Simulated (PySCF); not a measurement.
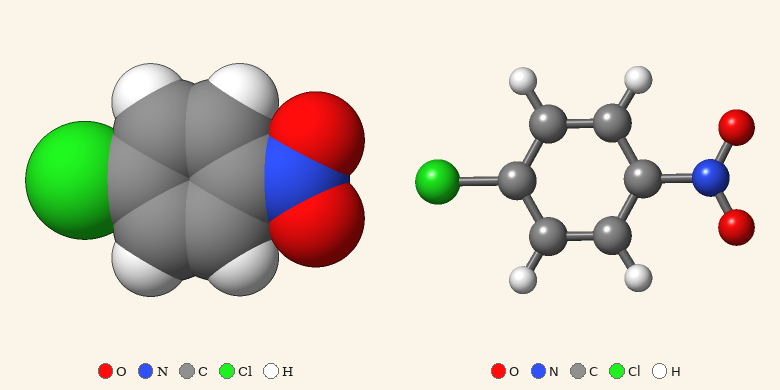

Two views of one molecule.

Describe the molecule.

The molecule is C₆H₄ClNO₂. As SMILES it reads `O=[N+]([O-])c1ccc(Cl)cc1`. Independent rings (smallest set): 1 of 6 members, 1 of them aromatic. Among its groups: C–Cl bond. This geometry has C2v symmetry. All atoms lie on one plane. Coordination: 1 N trigonal planar; 6 C trigonal planar.

More results for the same structure follow; atom numbers are the same in all pictures, views and colours differ. Computed geometry: PBE0-D3(BJ)/def2-TZVP optimisation. No frequency run is at hand to confirm it as a minimum.

### Levels of theory compared

No frequency run is at hand to confirm it as a minimum. Program: PySCF 2.14.0.

Compare HOMO energy (eV) at these levels: B97-2/pcSseg-2; KT3/pcSseg-2; PBE0/pcSseg-2; WP04/pcSseg-2 in chloroform (IEF-PCM); ωB97X-D/pcSseg-2; ωB97X-D/pcSseg-2 in chloroform (IEF-PCM).

```json
{"level": "B97-2/pcSseg-2", "HOMO energy (eV)": "−7.77"}
{"level": "KT3/pcSseg-2", "HOMO energy (eV)": "−6.97"}
{"level": "PBE0/pcSseg-2", "HOMO energy (eV)": "−8.01"}
{"level": "WP04/pcSseg-2 in chloroform (IEF-PCM)", "HOMO energy (eV)": "−8.96"}
{"level": "ωB97X-D/pcSseg-2", "HOMO energy (eV)": "−9.73"}
{"level": "ωB97X-D/pcSseg-2 in chloroform (IEF-PCM)", "HOMO energy (eV)": "−9.52"}
```

### NMR shielding

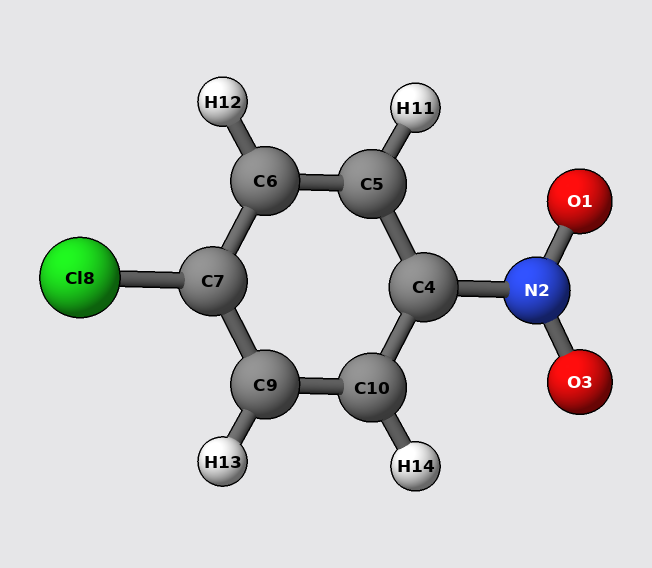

No frequency run is at hand to confirm it as a minimum. Level of theory: GIAO KT3/pcSseg-2 NMR shielding, non-relativistic, gas phase (PySCF 2.14.0). Principal shieldings σ11 ≤ σ22 ≤ σ33, span Ω = σ33 − σ11, skew κ = 3(σiso − σ22)/Ω.

Give the shielding tensors of the Cl atoms.

```
atom    σ11    σ22    σ33   σiso      Ω     κ
 Cl8  489.9  587.1  939.1  672.0  449.2  0.57
```

Shieldings and span in ppm.

### Ring current

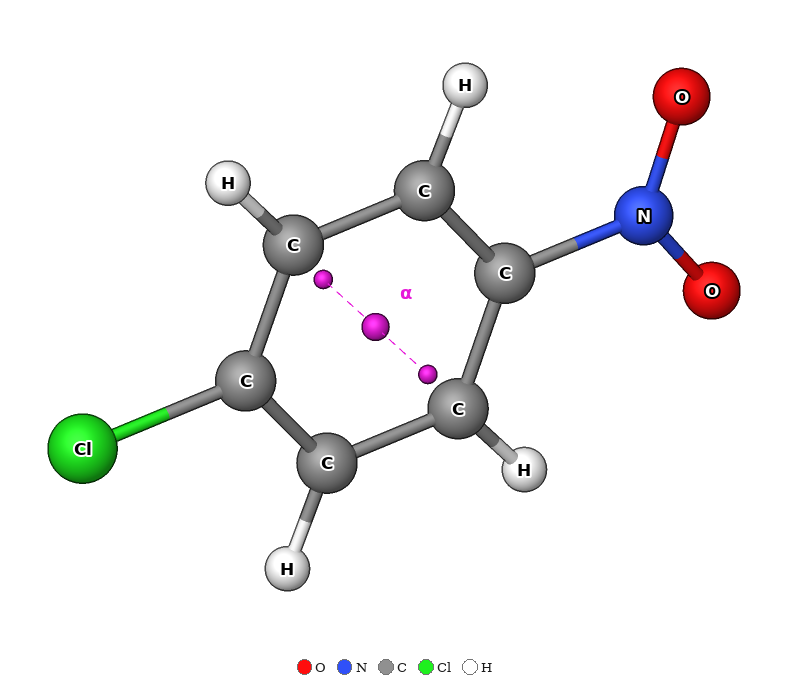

The small points mark where nucleus-independent chemical shifts (NICS) were computed: at the centre of each lettered ring and 1 Å above and below it. No frequency run is at hand to confirm it as a minimum. Level of theory: GIAO WP04/pcSseg-2 NMR shielding, non-relativistic, IEF-PCM chloroform (PySCF 2.14.0).

Give NICS(0), NICS(1) and the out-of-plane component NICS(1)zz for each ring (means of the two sides).

```json
{"ring": "α", "members": "C6", "NICS(0)": "−9.6", "NICS(1)": "−9.4", "NICS(1)zz": "−24.4"}
```

Values in ppm.

What do the values say about the ring currents?

Ring α: diatropic, as in an aromatic ring. NICS is one index among several.

Wall time of the runs with 14 atoms in the input: B97-2/pcSseg-2 NMR shielding, 2.6 min; WP04/pcSseg-2 NMR shielding, 2.7 min; PBE0/pcSseg-2 NMR shielding, 2.9 min; KT3/pcSseg-2 NMR shielding, 2.9 min; wB97X-D/pcSseg-2 NMR shielding (2 runs), 3.3 to 3.4 min each; PBE0-D3(BJ)/def2-TZVP geometry optimisation, 19 min. They ran on 2 threads of AMD EPYC. The times give a sense of scale, and aren't a controlled comparison. The hosts were shared with other jobs, which can slow a run.
